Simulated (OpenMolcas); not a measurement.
Multiconfigurational calculation, with input and output: Pr⁴⁺ complex

Pr⁴⁺ with 8 ligands (F; square antiprism, 2.15 Å), neutralised by 8 outer point charges of +0.5 e, whose field is part of the energies. Computed at this level: state-averaged CASSCF, active space 1 electron in the shell 4f, basis ANO-RCC-VTZP on the metal and ANO-RCC-VDZP on the ligands, DKH2 scalar Hamiltonian, spin-orbit coupling by RASSI with atomic mean-field integrals (OpenMolcas).

Key numbers:

```
                                 quantity                                                                 value
                                  outcome                                                             converged
      energy of the lowest spin-free term                                                  −10027.82819 hartree
    energy of the lowest spin-orbit level                                                  −10027.83512 hartree
largest spread among components of a term                                                              0.0 cm⁻¹
                                 hardware  1 thread of Arm Neoverse V2, 24 GiB of memory available, shared host
                                wall time                                                               1.8 min
                              peak memory                                                              0.65 GiB
```

Notes:

To bear in mind: covalent bonds, ligand orbitals missing from the active space; distances are set from ionic radii, not optimised.

The input:
```
&GATEWAY
Coord
9

Pr 0.0 0.0 0.0
F 1.787978 0.740605 0.936558
F -0.740605 1.787978 0.936558
F -1.787978 -0.740605 0.936558
F 0.740605 -1.787978 0.936558
F 1.787978 -0.740605 -0.936558
F 0.740605 1.787978 -0.936558
F -1.787978 0.740605 -0.936558
F -0.740605 -1.787978 -0.936558
Basis=Pr.ANO-RCC-VTZP,F.ANO-RCC-VDZP
Group=NoSym
NoMove
AngMom=0.0 0.0 0.0
AMFI
RICD
XField
8 Angstrom 0
3.783860 1.567327 1.982018 0.500000
-1.567327 3.783860 1.982018 0.500000
-3.783860 -1.567327 1.982018 0.500000
1.567327 -3.783860 1.982018 0.500000
3.783860 -1.567327 -1.982018 0.500000
1.567327 3.783860 -1.982018 0.500000
-3.783860 1.567327 -1.982018 0.500000
-1.567327 -3.783860 -1.982018 0.500000
&SEWARD
&RASSCF
FileOrb=start.orb
Symmetry=1
Spin=2
nActEl=1 0 0
Inactive=67
Ras2=7
CIRoot=7 7 1
SDav=7
CIMx=300
Iter=150 100
PrWF=0.3
OrbListing=Nothing
MaxOrb=0
LevShft=1.0
>>> COPY $Project.JobIph JOB001
&RASSI
NrOfJobIphs=1 7
1 2 3 4 5 6 7
IphNames
JOB001
EJob
SpinOrbit
DIPRint=1.0
SOCoupling=1000.0
Subsets=2
Property=9
'ANGMOM' 1 'ANGMOM' 2 'ANGMOM' 3 'MLTPL  1' 1 'MLTPL  1' 2 'MLTPL  1' 3
'AMFI' 1 'AMFI' 2 'AMFI' 3
SOProperty=3
'ANGMOM' 1 'ANGMOM' 2 'ANGMOM' 3
```

The file start.orb holds starting orbitals from an earlier step. A driver script formed the levels outside the program, from RASSI's spin-orbit matrix and the active-space energies, averaged over the components of each term or state.

Command:
```bash
OMP_NUM_THREADS=1 MOLCAS_MEM=2457 MOLCAS_PROJECT=a pymolcas a.inp > a.log  # once for each step of the input, in one work folder
```

Log (extracts):
```
--- SEWARD ---
Basis set label: PR.ANO-RCC...8S7P5D3F2G1H.

      Electronic valence basis set:
      ------------------
      Associated Effective Charge  59.000000 au
      Associated Actual Charge     59.000000 au
      Nuclear Model: Point charge

      Shell  nPrim  nBasis  Cartesian Spherical Contaminant
         s      25       8        X
         p      22       7        X
         d      15       5                 X
         f      11       3                 X
         g       4       2                 X
         h       2       1                 X
                  Relativistic Douglas-Kroll-Hess integrals:
                    - DKH order of Hamiltonian: 2
                    - DKH order of Properties : 0
                  Atomic mean-field integrals
--- RASSCF ---
Wave function specifications:
      -----------------------------

      Number of closed shell electrons         134
      Number of electrons in active shells       1
      Max number of holes in RAS1 space          0
      Max nr of electrons in RAS3 space          0
      Number of inactive orbitals               67
      Number of active orbitals                  7
      Number of secondary orbitals             142
      Spin quantum number                      0.5
      State symmetry                             1
Orbital specifications:
      -----------------------

      Symmetry species                           1
                                                 a
      Frozen orbitals                            0
      Inactive orbitals                         67
      Active orbitals                            7
      RAS1 orbitals                              0
      RAS2 orbitals                              7
      RAS3 orbitals                              0
      Secondary orbitals                       142
      Deleted orbitals                           0
      Number of basis functions                216
      Number of CSFs                             7
      Number of root(s) required                 7
      Iter CI   SX   CI       RASSCF       Energy    max ROT     max BLB   max BLB  Level Ln srch  Step   QN
          iter iter root      energy       change     param      element    value   shift minimum  type update
 Nr of preliminary CI iterations:   1
      Total energies have been shifted. Add               -10000.00 au
        1   1   11    0   -26.28047976    0.00E+00  -8.19E-02   25 133 1 -4.52E-01*  1.01   0.00    SX    NO
        2   1   12    0   -27.58014654   -1.30E+00* -2.48E-02   26 134 1 -1.14E-01*  0.84   0.00    SX    NO
        3   1   12    0   -27.77398035   -1.94E-01*  9.43E-03   44 172 1  4.52E-02*  0.92   0.00    SX    NO
        4   1   11    0   -27.80708817   -3.31E-02*  5.10E-03   46  76 1  1.94E-02*  0.94   0.00    SX    NO
        5   1   11    0   -27.81721110   -1.01E-02*  6.25E-03   46  76 1  1.04E-02*  0.94   2.36    LS   YES
        6   1   11    0   -27.82226899   -5.06E-03* -1.95E-03   25 133 1  9.78E-03*  0.95   1.11    QN   YES
        7   1   10    0   -27.82324203   -9.73E-04* -1.84E-03   25  97 1 -5.04E-03*  0.95   1.98    LS   YES
        8   1   10    0   -27.82355501   -3.13E-04* -1.52E-03   25 133 1 -4.66E-03*  0.95   1.03    QN   YES
        9   1    9    0   -27.82377294   -2.18E-04* -1.02E-03   25 133 1 -2.62E-03*  0.95   1.67    LS   YES
       10   1   10    0   -27.82381490   -4.20E-05*  3.26E-04   21 102 1  2.85E-03*  0.95   1.01    QN   YES
       11   1    9    0   -27.82385890   -4.40E-05*  2.44E-04   25  97 1  9.07E-04*  0.95   1.75    LS   YES
       12   1    9    0   -27.82386874   -9.85E-06* -1.64E-04   18 135 1  1.23E-03*  0.95   1.00    QN   YES
       13   1    8    0   -27.82387387   -5.13E-06*  8.64E-05   20 101 1 -2.82E-04*  0.95   1.43    QN   YES
       14   1    7    0   -27.82387517   -1.30E-06*  2.29E-05   15 141 1  1.33E-04*  0.95   1.26    QN   YES
       15   1    6    0   -27.82387534   -1.70E-07* -2.16E-05   18 135 1 -6.28E-05   0.95   1.45    QN   YES
       16   1    6    0   -27.82387538   -4.35E-08* -7.03E-06   25 142 1  1.90E-05   0.95   1.28    QN   YES
       17   1    5    0   -27.82387539   -6.74E-09   3.49E-06   15 141 1 -9.64E-06   0.95   1.47    QN   YES
      Convergence after 17 iterations
       18   1    5    0   -27.82387539   -1.74E-09   3.49E-06   27 144 1 -4.53E-06   0.95   1.47    QN   YES
      Natural orbitals and occupation numbers for root  1
      sym 1:  -0.000000   0.000000   1.000000   0.000000   0.000000   0.000000   0.000000
      Natural orbitals and occupation numbers for root  2
      sym 1:  -0.000000   0.000000   0.000000  -0.000000   1.000000   0.000000  -0.000000
      Natural orbitals and occupation numbers for root  3
      sym 1:   0.000000  -0.000000   0.000000   1.000000   0.000000  -0.000000   0.000000
::    RASSCF root number  1 Total energy: -10027.82819425
::    RASSCF root number  2 Total energy: -10027.82819425
::    RASSCF root number  3 Total energy: -10027.82514311
::    RASSCF root number  4 Total energy: -10027.82155550
::    RASSCF root number  5 Total energy: -10027.82155549
::    RASSCF root number  6 Total energy: -10027.82124257
::    RASSCF root number  7 Total energy: -10027.82124257
--- RASSI ---
SPIN-FREE ENERGIES:
  (Shifted by EMIN (a.u.) =     -10027.8281942502)

 SF State       Relative EMIN(au)   Rel lowest level(eV)    D:o, cm**(-1)

     1             0.0000000000        0.0000000000              0.0000
     2             0.0000000000        0.0000000000              0.0000
     3             0.0030511449        0.0830258831            669.6489
     4             0.0066387509        0.1806496157           1457.0374
     5             0.0066387576        0.1806497974           1457.0389
     6             0.0069516805        0.1891648639           1525.7175
     7             0.0069516805        0.1891648639           1525.7175
     Dipole printing threshold changed to   1.00000000E+00

++ Dipole transition strengths (spin-free states):
   -----------------------------------------------
     for osc. strength at least  1.00000000E+00

  ( Max oscillator strength is only    1.0821226414097078E-006 )
--
Eigenvalues of complex Hamiltonian:
   -----------------------------------
  (Shifted by EMIN (a.u.) =     -10027.8281942502)

 SO State       Relative EMIN(au)   Rel lowest level(eV)    D:o, cm**(-1)

     1            -0.0069243379        0.0000000000              0.0000
     2            -0.0069243379        0.0000000000              0.0000
     3            -0.0040708391        0.0776476581            626.2706
     4            -0.0040708391        0.0776476581            626.2706
     5            -0.0011707749        0.1565624262           1262.7611
     6            -0.0011707749        0.1565624262           1262.7611
     7             0.0079582558        0.4049760062           3266.3518
     8             0.0079582558        0.4049760062           3266.3518
     9             0.0086987903        0.4251269759           3428.8803
    10             0.0086987903        0.4251269759           3428.8803
    11             0.0127283817        0.5347777449           4313.2734
    12             0.0127283817        0.5347777449           4313.2734
    13             0.0130125388        0.5425100529           4375.6387
    14             0.0130125388        0.5425100529           4375.6387
Weights of the five most important spin-orbit-free states for each spin-orbit state.

 SO State  Total energy (au)           Spin-free states, spin, and weights
 -------------------------------------------------------------------------------------------------------
    1        -0.006924       1 0.5  0.3351    2 0.5  0.3351    3 0.5  0.3297    6 0.5  0.0000    7 0.5  0.0000
    2        -0.006924       1 0.5  0.3351    2 0.5  0.3351    3 0.5  0.3297    6 0.5  0.0000    7 0.5  0.0000
    3        -0.004071       2 0.5  0.2616    1 0.5  0.2616    4 0.5  0.2384    5 0.5  0.2384    7 0.5  0.0000
    4        -0.004071       2 0.5  0.2616    1 0.5  0.2616    4 0.5  0.2384    5 0.5  0.2384    7 0.5  0.0000
    5        -0.001171       6 0.5  0.4258    7 0.5  0.4258    5 0.5  0.0742    4 0.5  0.0742    2 0.5  0.0000
    6        -0.001171       6 0.5  0.4258    7 0.5  0.4258    5 0.5  0.0742    4 0.5  0.0742    2 0.5  0.0000
    7         0.007958       3 0.5  0.6703    1 0.5  0.1649    2 0.5  0.1649    7 0.5  0.0000    6 0.5  0.0000
    8         0.007958       3 0.5  0.6703    1 0.5  0.1649    2 0.5  0.1649    7 0.5  0.0000    6 0.5  0.0000
    9         0.008699       4 0.5  0.2616    5 0.5  0.2616    2 0.5  0.2384    1 0.5  0.2384    6 0.5  0.0000
   10         0.008699       4 0.5  0.2616    5 0.5  0.2616    2 0.5  0.2384    1 0.5  0.2384    6 0.5  0.0000
   11         0.012728       5 0.5  0.4258    4 0.5  0.4258    7 0.5  0.0742    6 0.5  0.0742    1 0.5  0.0000
   12         0.012728       5 0.5  0.4258    4 0.5  0.4258    7 0.5  0.0742    6 0.5  0.0742    1 0.5  0.0000
```

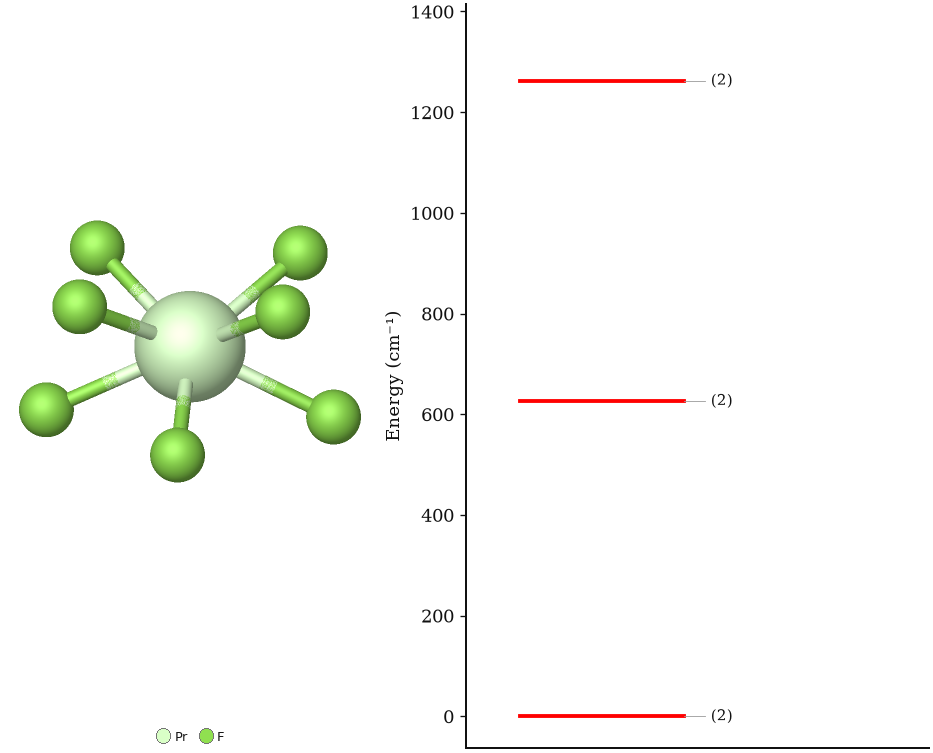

*Pr⁴⁺ (4f) with 8 ligands, F⁻, at 2.15 Å (arrangement: square antiprism, D4d), axial distortion 1.12, neutralised by outer point charges of +0.5 e, and its levels. Labels give the representation in O, Td, D4 or D3 as the site allows (double group for half-integer spin) where it could be assigned and, in brackets, the degeneracy; spin-free states, where drawn, share the zero of the spin-orbit levels.*

The ground level is a Kramers doublet, 100 % from states of spin multiplicity 2, effective J = 2.53, with |mJ| = 1/2 the largest share (100 %). Its principal g values are 0.65, 2.55 and 2.55, easy-plane. The next level lies at 626 cm⁻¹. The lowest J multiplet spreads over 1,260 cm⁻¹. The active orbitals hold 98 to 99 % metal character (Löwdin), and the Mulliken charge of the metal is +2.50.
